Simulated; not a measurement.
# Match the bands to the compounds

WS₂, WSe₂ and WTe₂ in single layers of one structure, each calculated with the PBE functional. They differ in one element alone, S, Se and Te, which stand in one column of the periodic table. Each panel has its zero at its own valence-band top.

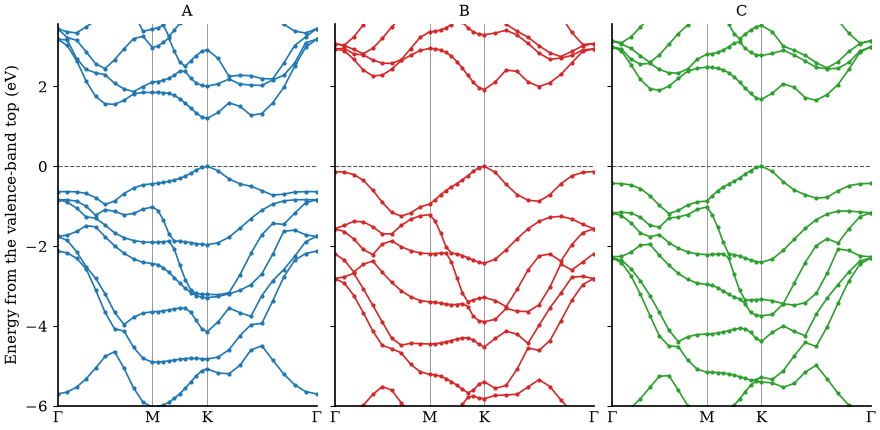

**Which panel shows which compound? The gap falls down the column in these runs.**

A is WTe₂, B is WS₂ and C is WSe₂.

```
compound  a (Å)  gap on the path (eV)      kind  valence top                               conduction bottom
     WS₂   3.16                  1.92    direct            K                                               K
    WSe₂   3.29                  1.65  indirect            K  between K and Γ (about 50 % of the way from K)
    WTe₂   3.51                  1.20    direct            K                                               K
```

WS₂ is direct, WSe₂ is indirect and WTe₂ is direct. Spin–orbit coupling is left out, which matters most for the heaviest of them.

Wall times of the underlying runs (SCF and bands, PBE, 3 atoms, cutoff 420 eV), on shared hosts:

| formula | k-mesh | hardware | wall time |
| --- | --- | --- | --- |
| WS2 | 9×9×1 | 1 × NVIDIA H100 80GB HBM3 (shared by up to 6 runs) with 3 threads of AMD EPYC 7R13 (Zen 3) | 7.6 s |
| WSe2 | 6×6×1 | 1 × NVIDIA H100 80GB HBM3 (shared by up to 6 runs) with 3 threads of AMD EPYC 7R13 (Zen 3) | 20 s |
| Te2W | 6×6×1 | 4 threads of Arm Neoverse V2 | 4.5 s |
